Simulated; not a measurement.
# Ga2S2 4 layers, AB: dipole of the cell against applied field, fitted and tested on a withheld row

System: Ga2S2 4 layers, AB, 8 S and 8 Ga in the cell. Cell as run: a = 3.592, b = 3.592, c = 45.709 Å, angles 90.0, 90.0, 120.0°, 16 atoms. From the study “4-layer Ga2S2 (AB) in a perpendicular field”.

Method: plane-wave DFT, PBE-D3(BJ), built-in PAW (set soft_1); response to a field along the normal, atoms held; PAW set soft_1. The program's warnings: xc potential rough in thin density. Semilocal functionals give gaps that are too small, and excitons are not included. Spin-orbit coupling is left out.

Results; the value marked ? is withheld:

| applied field (V/Å) | dipole of the cell (e·Å) |
| --- | --- |
| -0.1 | -0.1552 |
| 0 | 0.0009 |
| 0.1 | 0.1570 |
| 0.2 | ? |
| 0.3 | 0.4696 |

Q: What dipole of the cell should the row at applied field = 0.2 V/Å hold? Fit a suitable law to the other rows.

**Law.** In a weak field the induced dipole is proportional to the field, so the points should lie on a straight line whose intercept is the permanent dipole. In symbols, p = c0 + c1 F, with dipole of the cell in e·Å.

**Fit.** Least squares on 4 rows: the means are 0.075 for F and 0.118075 for the value; the sums about the means are Sxx = 0.0875 and Sxy = 0.136678. So c1 = Sxy/Sxx = 1.56203 and c0 = 0.118075 − c1 × 0.075 = 9.2286e-4.

| applied field (V/Å) | computed | fit | computed − fit |
| --- | --- | --- | --- |
| -0.1 | -0.1552 | -0.15528 | 0.00008 |
| 0 | 0.0009 | 0.00092 | -0.00002 |
| 0.1 | 0.1570 | 0.15713 | -0.00013 |
| 0.3 | 0.4696 | 0.46953 | 0.00007 |

The slope, 1.56 e Å²/V, is the response of the cell; times 14.40 eV Å it is a polarisability volume α of 22.5 Å³. Over the cell's area of 11.17 Å², 4πα/A = 25.3 Å, which in a slab model is d (1 − 1/ε).

**Prediction.** At applied field = 0.2 V/Å the law predicts 0.31333 e·Å. The computed value is 0.3132 e·Å, 0.00013 below the prediction (under 0.1 % of it). The row lies between fitted rows, so this is an interpolation. The miss is 1.6 times the rms residual of the fit, 0.00008.

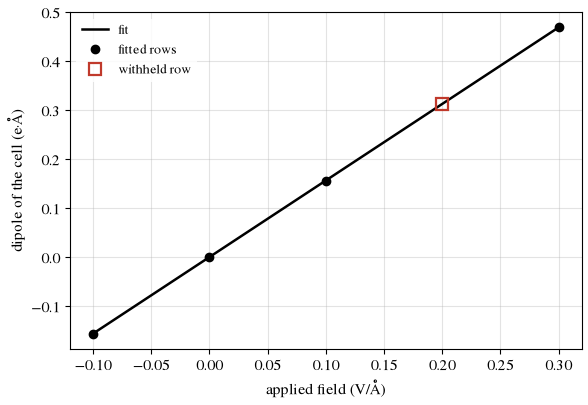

The rows, the fitted law and the withheld row.

Wall times in the study that this comes from, which may hold more runs than are used here (PBE-D3(BJ), GaS, 16 atoms, k-mesh 18×18×1, cutoff 420 eV), all on 4 threads of Intel Xeon Platinum 8488C (Sapphire Rapids), shared host:

| run | runs | wall time |
| --- | --- | --- |
| SCF, bands and DOS | 1 | 2.4 min |
| SCF and bands | 4 | 2 to 2.3 min each |

[Hosts, paths, dates, database ids (printed as entryN), source tags and the programs' standing remarks are cut or masked in the printed files.]

[Maps of the electrostatic potential energy from the program leave out the sawtooth potential of an applied field or a dipole correction, so their vacuum need not be flat; planar profiles and work functions include it.]
